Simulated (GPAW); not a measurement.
# Where the electrons go in Zn

Zn (space group P6₃/mmc, No. 194), a = 2.739 Å and c = 4.557 Å. Plotted is the density by PBE in GPAW (a 450 eV cutoff and 8 × 8 × 4 k-points) minus the superposed densities of free spherical atoms, in a plane that holds the shortest Zn–Zn distance. The cell and the atoms were relaxed with PBE first. Orange marks more electrons than in the free atoms, purple fewer; grey discs hide the 0.65 Å about each nucleus in or near the plane.

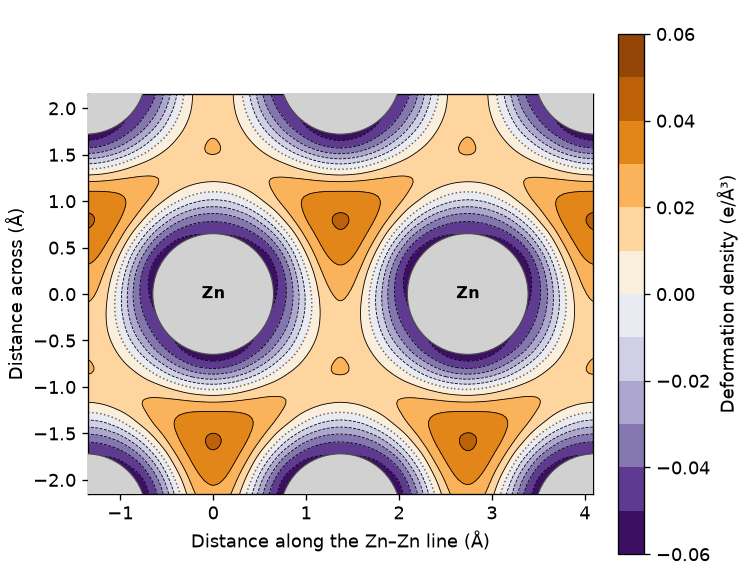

The two atoms are 2.74 Å apart, and the deformation density between them is highest about halfway, at 0.023 e/Å³. There is no strong ridge between the nuclei, as is usual for metals, whose bonding electrons are spread over the whole crystal. In the whole cell, more than half an ångström from the nuclei, the deformation density runs from −0.064 to 0.043 e/Å³.

Unless a measurement is named, the values are calculated.

Measured cost: 4.4 s on 8 MPI ranks of Arm Neoverse V2, shared host (GPAW, SCF and density, PBE, Zn, 2 atoms, k-mesh 8×8×4, cutoff 450 eV).
